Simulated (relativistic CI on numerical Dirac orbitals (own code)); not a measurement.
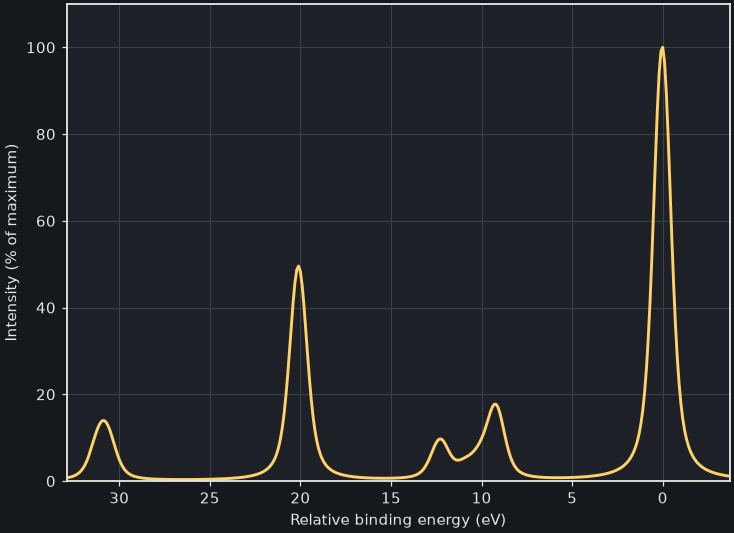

2p photoemission of nominal Cu²⁺ (d⁹) with Δ = −1.1, U_dd = 7.3, U_pd = 9.2, 10Dq = −0.35 (ligand 0), V(eg) = 0.88, V(t2g) = −1.49 eV, final-state hopping scaled by 0.9. Charge-transfer multiplet model of a cubic metal–ligand cluster, up to 1 ligand hole (L), atomic integrals computed for Dirac–Coulomb–Breit ions and scaled by 0.8, 20 K, Voigt broadening (Lorentzian 0.6 eV, Gaussian 0.8 eV). Energies are counted from the highest peak in the lower part of the range.

> What does the figure show?

The main maxima lie at 0.0 eV (100), 9.3 eV (18), 12.3 eV (10), 20.1 eV (50) and 30.9 eV (14), heights in % of the largest. The features below about 15 eV belong to the 2p₃/₂ hole, those above mostly to the 2p₁/₂ hole. The ground state is 36 % d⁹ and 64 % d¹⁰L, with 9.64 d electrons and S = 0.50.
